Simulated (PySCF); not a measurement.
**C7H14O (trans-4-Methylcyclohexanol) at 4 levels**

We compute a comparison of 4 runs (BLYP/def2-SVP, PBE/def2-SVP, SVWN5/def2-SVP, revPBE/def2-SVP) of C7H14O (trans-4-Methylcyclohexanol). Input form: a Python script.

The results are computed with PySCF 2.14.0.

## Step 1: The molecule

C7H14O: 22 atoms, total charge 0, spin state singlet. SMILES: `C[C@H]1CC[C@H](O)CC1`. The shape is that of a PBE0-D4/def2-TZVP optimisation. This is one conformer, not always the lowest.

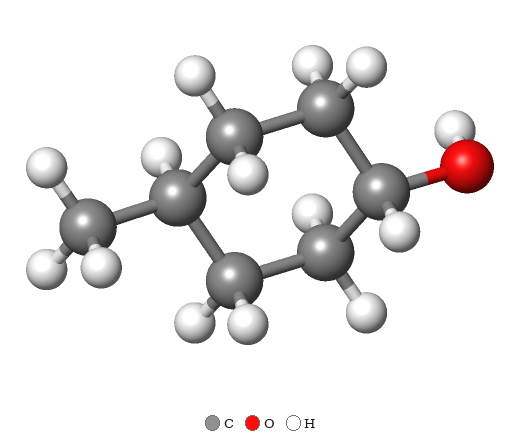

Viewed from a chosen angle; carbon grey, oxygen red, hydrogen white.

## Step 2: A single-point energy at BLYP/def2-SVP (run 1)

File input.py:

```python
from pyscf import gto, dft

system = gto.Mole()
system.atom = '''
C    0.138220  -2.586440  -0.242050
C   -0.209540  -1.110380  -0.320450
C   -0.615370  -0.556870   1.041230
C   -0.939060   0.929140   0.984430
C    0.217520   1.730860   0.411620
O   -0.062710   3.117390   0.375380
C    0.619950   1.193610  -0.951440
C    0.942810  -0.292540  -0.893590
H    0.403380  -2.986420  -1.224220
H   -0.698880  -3.173400   0.144850
H    0.992210  -2.747630   0.423500
H   -1.068960  -0.993250  -0.996580
H    0.208940  -0.722760   1.747780
H   -1.471430  -1.115420   1.432720
H   -1.191080   1.315610   1.975640
H   -1.820570   1.087380   0.346960
H    1.074870   1.640900   1.089780
H   -0.813410   3.252060  -0.210530
H    1.470590   1.767130  -1.329420
H   -0.212450   1.360190  -1.649880
H    1.830260  -0.447710  -0.265450
H    1.204720  -0.661460  -1.890280
'''
system.charge = 0
system.max_memory = 1860
system.basis = 'def2-svp'
system.verbose = 3
system.build()

mf = dft.RKS(system, xc='blyp')
mf.grids.level = 5
mf.conv_tol = 1e-10
mf.kernel()
if not mf.converged:
    mf = mf.newton().run(mf.mo_coeff, mf.mo_occ)

energy = mf.e_tot
print('Final energy', energy)
```

Command:

```
OMP_NUM_THREADS=1 python input.py
```

Output:

```text
converged SCF energy = -349.947292822138
Final energy -349.94729282213757
```

It took 1.7 min on 1 thread of Intel Xeon at 2.70GHz, shared host; peak memory 1.7 GiB.

## Step 3: The energy at PBE/def2-SVP (run 2)

File calc.py:

```python
# trans-4-Methylcyclohexanol
from pyscf import gto, dft

molecule = gto.M(
    atom=[
    ('C', (0.138220, -2.586440, -0.242050)),
    ('C', (-0.209540, -1.110380, -0.320450)),
    ('C', (-0.615370, -0.556870, 1.041230)),
    ('C', (-0.939060, 0.929140, 0.984430)),
    ('C', (0.217520, 1.730860, 0.411620)),
    ('O', (-0.062710, 3.117390, 0.375380)),
    ('C', (0.619950, 1.193610, -0.951440)),
    ('C', (0.942810, -0.292540, -0.893590)),
    ('H', (0.403380, -2.986420, -1.224220)),
    ('H', (-0.698880, -3.173400, 0.144850)),
    ('H', (0.992210, -2.747630, 0.423500)),
    ('H', (-1.068960, -0.993250, -0.996580)),
    ('H', (0.208940, -0.722760, 1.747780)),
    ('H', (-1.471430, -1.115420, 1.432720)),
    ('H', (-1.191080, 1.315610, 1.975640)),
    ('H', (-1.820570, 1.087380, 0.346960)),
    ('H', (1.074870, 1.640900, 1.089780)),
    ('H', (-0.813410, 3.252060, -0.210530)),
    ('H', (1.470590, 1.767130, -1.329420)),
    ('H', (-0.212450, 1.360190, -1.649880)),
    ('H', (1.830260, -0.447710, -0.265450)),
    ('H', (1.204720, -0.661460, -1.890280)),
],
    verbose=3,
    max_memory=1860,
    basis='def2-svp',
    charge=0,
)

mf = dft.RKS(molecule, xc='pbe')
mf.conv_tol = 1e-10
mf.grids.level = 5
mf.kernel()
if not mf.converged:
    mf = mf.newton().run(mf.mo_coeff, mf.mo_occ)

energy = mf.e_tot
print('E(%s) = %.9f' % ('PBE', energy))
```

Command:

```
OMP_NUM_THREADS=1 python calc.py
```

Output:

```text
converged SCF energy = -349.683931037524
E(PBE) = -349.683931038
```

Run time: 98 s. Hardware: 1 thread of Intel Xeon at 2.70GHz, shared host; peak memory 1.7 GiB.

## Step 4: The energy at SVWN5/def2-SVP (run 3)

File run.py:

```python
# trans-4-Methylcyclohexanol
from pyscf import gto, dft

mol = gto.Mole()
mol.atom = '''
C      0.261198    -4.887663    -0.457408
C     -0.395973    -2.098314    -0.605563
C     -1.162881    -1.052332     1.967640
C     -1.774566     1.755820     1.860303
C      0.411053     3.270851     0.777849
O     -0.118505     5.891013     0.709365
C      1.171536     2.255596    -1.797961
C      1.781653    -0.552820    -1.688640
H      0.762278    -5.643516    -2.313441
H     -1.320692    -5.996857     0.273727
H      1.875005    -5.192268     0.800299
H     -2.020042    -1.876970    -1.883263
H      0.394839    -1.365818     3.302826
H     -2.780600    -2.107838     2.707448
H     -2.250815     2.486143     3.733419
H     -3.440379     2.054850     0.655659
H      2.031210     3.100852     2.059386
H     -1.537122     6.145503    -0.397844
H      2.779012     3.339392    -2.512240
H     -0.401472     2.570387    -3.117821
H      3.458690    -0.846049    -0.501628
H      2.276591    -1.249978    -3.572111
'''
mol.unit = 'bohr'
mol.basis = 'def2-svp'
mol.verbose = 4
mol.max_memory = 1860
mol.charge = 0
mol.build()

myscf = dft.RKS(mol)
myscf.xc = 'svwn'
myscf.conv_tol = 1e-10
myscf.grids.level = 5
myscf.kernel()
if not myscf.converged:
    myscf = myscf.newton().run(myscf.mo_coeff, myscf.mo_occ)

energy = myscf.e_tot
print('Final energy', energy)
```

Command:

```
OMP_NUM_THREADS=1 python run.py
```

Output:

```text
PySCF version 2.14.0

[... 94 lines left out ...]
converged SCF energy = -347.037854627661
Final energy -347.03785462766075
```

Run time: 58 s. Hardware: 1 thread of Intel Xeon at 2.70GHz, shared host; peak memory 1.4 GiB.

## Step 5: The energy at revPBE/def2-SVP (run 4)

File job.py:

```python
from pyscf import gto, dft

mol = gto.M(
    atom='''
C        0.138220      -2.586440      -0.242050
C       -0.209540      -1.110380      -0.320450
C       -0.615370      -0.556870       1.041230
C       -0.939060       0.929140       0.984430
C        0.217520       1.730860       0.411620
O       -0.062710       3.117390       0.375380
C        0.619950       1.193610      -0.951440
C        0.942810      -0.292540      -0.893590
H        0.403380      -2.986420      -1.224220
H       -0.698880      -3.173400       0.144850
H        0.992210      -2.747630       0.423500
H       -1.068960      -0.993250      -0.996580
H        0.208940      -0.722760       1.747780
H       -1.471430      -1.115420       1.432720
H       -1.191080       1.315610       1.975640
H       -1.820570       1.087380       0.346960
H        1.074870       1.640900       1.089780
H       -0.813410       3.252060      -0.210530
H        1.470590       1.767130      -1.329420
H       -0.212450       1.360190      -1.649880
H        1.830260      -0.447710      -0.265450
H        1.204720      -0.661460      -1.890280
''',
    basis='def2-svp',
    verbose=3,
    charge=0,
    max_memory=1860,
)

myscf = dft.RKS(mol, xc='revpbe')
myscf.grids.level = 5
myscf.conv_tol = 1e-10
myscf.kernel()
if not myscf.converged:
    myscf = myscf.newton().run(myscf.mo_coeff, myscf.mo_occ)

energy = myscf.e_tot
print('Final energy', energy)
```

Command:

```
OMP_NUM_THREADS=1 python job.py
```

Output:

```text
converged SCF energy = -350.036184767839
Final energy -350.03618476783925
```

Run time: 98 s. Hardware: 1 thread of Intel Xeon at 2.70GHz, shared host; peak memory 1.7 GiB.

## Step 6: All runs side by side

| run | level | energy (Eh) | dipole moment (D) | HOMO energy (eV) | LUMO energy (eV) | wall time |
| --- | --- | --- | --- | --- | --- | --- |
| 1 | BLYP/def2-SVP | -349.947293 | 1.54 | -5.54 | 0.87 | 1.7 min |
| 2 | PBE/def2-SVP | -349.683931 | 1.56 | -5.67 | 0.87 | 98 s |
| 3 | SVWN5/def2-SVP | -347.037855 | 1.62 | -5.80 | 0.66 | 58 s |
| 4 | revPBE/def2-SVP | -350.036185 | 1.55 | -5.62 | 0.98 | 98 s |

## Step 7: What came out

| quantity | value |
| --- | --- |
| run 4: total energy | -350.03618 Eh |
| run 4: dipole moment | 1.55 D |
| run 4: HOMO energy | -5.62 eV |
| run 4: LUMO energy | 0.98 eV |
| run 4: HOMO–LUMO gap | 6.60 eV |

The dipole moment (its size) runs from 1.54 D (BLYP/def2-SVP) to 1.62 D (SVWN5/def2-SVP). The HOMO–LUMO gap runs from 6.41 eV (BLYP/def2-SVP) to 6.60 eV (revPBE/def2-SVP). Totals of different functionals can't be ranked against each other. All runs together took 5.9 min, the longest 1.7 min.
